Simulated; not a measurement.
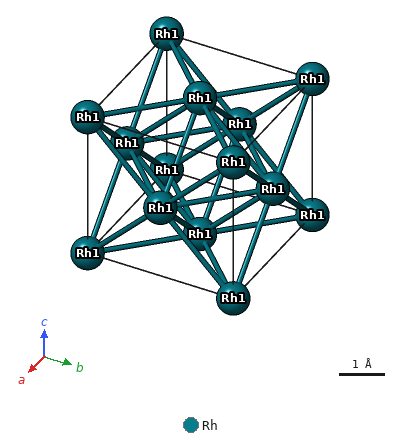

*The structure (ball-and-stick view of the cell 4 times as large as that of the calculation, set on its symmetry axes, seen at an oblique angle; atoms are numbered from 1 in the order of the input). An atom can appear more than once, as a periodic image.*

Near neighbours in the periodic cell (some may lie outside the picture): Rh has 12 Rh at 2.64 Å.

Run report: Rh, single-point calculation

- system: Rh (Fm-3m, 1 atom in the cell)
- method: DFT, PBE, PAW with the program's default frozen-core files, scalar-relativistic, no spin polarisation

Its volume is 0.92 times that of the source entry. It belongs to a series of runs on one base structure; here: volume scaled by 0.922, to set the pressure. Figures and captions count atoms from 1; the log counts them from 0 in places.

The program's output
```
Engine: dft, aarch64-unknown-linux-gnu
Pseudopotentials: kind: paw
Pseudopotential: Rh, paw, valence charge 17, recommended cutoff 420 eV (normal), Rh.paw
Functional definition: PBE
  parameter kappa = 0.804
  parameter beta = 0.06672455060314922
  exchange = pbe_x(kappa = kappa, mu = beta*pi^2/3)
  correlation = pbe_c(beta = beta)
Crystal: 1 atoms, lattice volume = 12.949 Å³
Basis set: ecut = 420 eV, 259 PW (Γ), exchange–correlation on 36×36×36 points (8 copies of the dense FFT grid, shifted against one another)
Bands: 13, of which v1, the nominal top of the filled ones, is band 9 counted from 1 (8 counted from 0)
Symmetry: 48 space group operations
Space group: Fm-3m (ITA 225), of the structure as read, at distance tolerance 2.3e-5 Å
k-points: 195 of 5832
Non-local potential: Rh, projectors of the file, l = 0: 3, l = 1: 2, l = 2: 2, l = 3: 1
PAW form: soft (Blöchl's): semilocal exchange-correlation on the pseudo side does not see the compensation charge
PAW one-centre angular grid: Rh, 590 points (default); XC on 64 Gauss nodes
Initial density: superposition of atomic densities (neutral atoms: chi_scale 0, normalization atom), corrected by the library's trained network
Initial wavefunctions: pseudopotential atomic-orbital guess
Functional: x = pbe(κ = 0.804, μ = 0.2195149727645171), c = pbe(β = 0.06672455060314922)
SCF iter   1: F=—  HF=-6402.812719 eV  |F-HF|=—  |Δ(HF+E_count)|=         —  Δρ=3.12e-3  dr2=3.77e-4  ethr=1.77e-3  ⟨swp⟩=5.1  Hψ=14143  notcnv=0
preconditioner: auto → none  [metal: Δε(μ)=0.006 eV  Ē_g=14.684 eV  σ=0.050 eV  W_gap=0.03  n_scr=0 (ndim 8)  ℏωp=31.0 eV  f_vac=0.000  D(μ)=1.22/eV (n_scr^D=14)]
SCF iter   2: F=—  HF=-6402.812966 eV  |F-HF|=—  |Δ(HF+E_count)|=   2.48e-4  Δρ=1.58e-3  dr2=6.52e-5  ethr=2.22e-6  ⟨swp⟩=2.3  Hψ=5399  notcnv=0
SCF iter   3: F=—  HF=-6402.813034 eV  |F-HF|=—  |Δ(HF+E_count)|=   6.75e-5  Δρ=7.37e-4  dr2=1.42e-5  ethr=3.83e-7  ⟨swp⟩=2.3  Hψ=3727  notcnv=0
SCF iter   4: F=—  HF=-6402.813058 eV  |F-HF|=—  |Δ(HF+E_count)|=   2.45e-5  Δρ=7.67e-5  dr2=2.39e-7  ethr=8.34e-8  ⟨swp⟩=2.3  Hψ=3785  notcnv=0
iter 5 did not close the SCF: its close was put off for the readings that it lacked (scf_convergence_deferred on its scf_iter line)
SCF iter   5: F=-6402.813058 eV  HF=-6402.813058 eV  |F-HF|=1.49e-10  |Δ(HF+E_count)|=   1.20e-7  Δρ=9.38e-6  dr2=2.21e-9  ethr=1.40e-9  ⟨swp⟩=2.2  Hψ=3647  notcnv=0
SCF iter   6: F=-6402.813058 eV  HF=-6402.813058 eV  |F-HF|=9.09e-11  |Δ(HF+E_count)|=  4.66e-10  Δρ=1.81e-6  dr2=1.83e-10  ethr=1.30e-11  ⟨swp⟩=1.1  Hψ=7609  notcnv=0
SCF 1 converged in 6 iterations: F = -6402.813058 eV  dr2 = 1.83e-10
  greatest PAW one-centre occupation: 1.000 electrons in one spin orbital (limit 2), on the Rh atom at site 0 (counted from 0), in its partial waves of l = 0
```

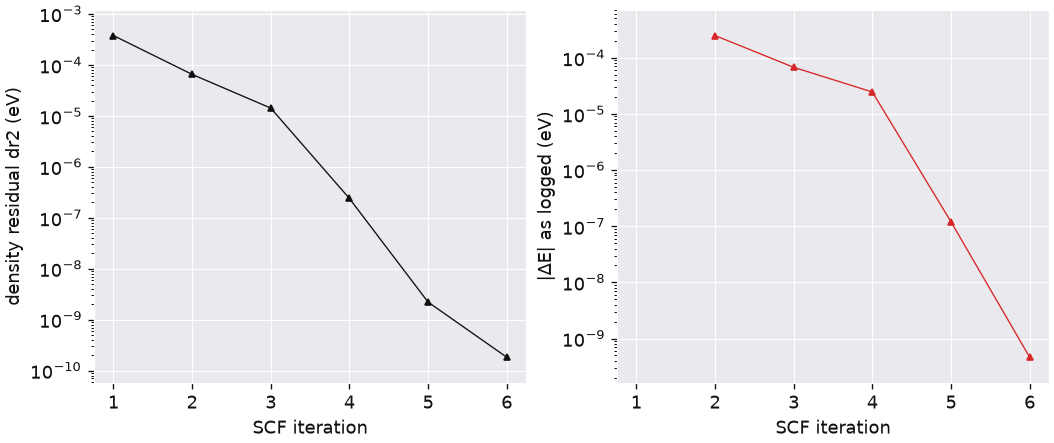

*Convergence of the self-consistent field: density residual dr2 and size of the energy change against the SCF iteration.*

The residual falls at every step.

```
SCF converged after 6 iterations
Free energy (F): -6402.813058 eV
Harris-Foulkes:  -6402.813058 eV  (|F-HF|=9.09e-11)
Internal energy: -6402.803056 eV  (E = F + TS)
E sigma→0 (E₀):  -6402.808057 eV
Entropy (-TS):   -0.010002 eV (-10.002 meV/atom)
Fermi energy:    24.174874 eV
--- Per-component energies (eV) ---
  E_band       = -59.029552
  E_kinetic    = 575.836950
  E_local      = -1489.801057  (includes V_loc(G=0)·N_el)
  E_nonlocal   = 354.552451
  E_hartree    = 525.753404
  E_xc         = -222.923106
  E_vxc        = -279.975614  (∫ρ·V_xc dr)
  E_paw        = -3586.981034  (= ΣΔE_a)
  E_vpaw       = -271.150320  (= ΣTr[D̂ρ^β])
  E_aug_tail   = 0.000826  (compensation charges beyond the density's cutoff)
  E_ewald      = -2559.241492
  E_smearing   = -0.010002  (= −TS)
  E_closure    = -0.000000  (closes the sum)
  Σ components = -6402.813058   (vs F -6402.813058, Δ=0.00e0)
--- Forces (eV/Å), atoms counted from 1 ---
  atom   1  Rh    -0.00000000     0.00000000    -0.00000000
  max |Σ_I F_I| component: 6.57e-32 eV/Å
--- Stress (GPa, compression-positive) ---
       25.806547       0.000000       0.000000
        0.000000      25.806547       0.000000
       -0.000000       0.000000      25.806547
  P = ⅓ Tr σ = 25.8065 GPa (258.065 kbar)
--- Band table (eV; the first three rows and the last of 195) ---
  k-point 0: bands = ["-54.9083", "-22.2908", "-22.2908", "-22.2908", "15.7598", "20.7853", "20.7853", "20.7853", "23.0782", "23.0782", "39.8894", "45.5442", "45.5442"]
  k-point 1: bands = ["-54.9039", "-22.3191", "-22.2946", "-22.2946", "15.8920", "20.7239", "20.8388", "20.8388", "23.0470", "23.0470", "40.0890", "44.8862", "45.7425"]
  k-point 2: bands = ["-54.8913", "-22.4000", "-22.3054", "-22.3054", "16.2698", "20.5715", "20.9785", "20.9785", "22.9795", "22.9795", "40.6308", "43.4911", "46.3193"]
  k-point 194: bands = ["-54.7131", "-22.9274", "-22.8374", "-22.6298", "18.6008", "19.5336", "20.5411", "22.9036", "25.2712", "33.4702", "34.9858", "36.0034", "37.4176"]
```

This output came from the following input.

Input file
```yaml
crystal:
  lattice:
    - [0.0, 1.8638229648, 1.8638229648]
    - [1.8638229648, 0.0, 1.8638229648]
    - [1.8638229648, 1.8638229648, 0.0]
  atoms:
    - { symbol: Rh, position: [0.0, 0.0, 0.0] }
kpoints:
  mp_grid: { grid: [18, 18, 18] }
scf:
  occupations: { method: fermi_dirac, width: 0.05 }
hamiltonian:
  xc: pbe
  pseudopotentials: { kind: paw }
output:
  forces: true
  stress: true
  eigenvalues: true
```

Launched with:
```bash
dft run input.yaml --threads 1 --pin off --max-ram 3584MiB --backend cpu --events-out ev --progress --plain --runs-dir out
```

Summary

```json
{"quantity": "outcome", "value": "converged"}
{"quantity": "space group (tolerance 0.01 Å)", "value": "Fm-3m (225)"}
{"quantity": "electrons treated", "value": "17"}
{"quantity": "free energy", "value": "−6402.8131 eV"}
{"quantity": "Fermi energy", "value": "24.175 eV"}
{"quantity": "pressure", "value": "25.81 GPa"}
{"quantity": "largest force (length of the vector)", "value": "under 0.001 eV/Å"}
{"quantity": "hardware", "value": "1 thread of Arm Neoverse V1, 24 GiB of memory available, shared host"}
{"quantity": "wall time", "value": "1.9 s"}
{"quantity": "peak memory", "value": "0.28 GiB"}
```

Remarks

The cell is under a pressure of 26 GPa at this level, so it is not at its equilibrium volume.
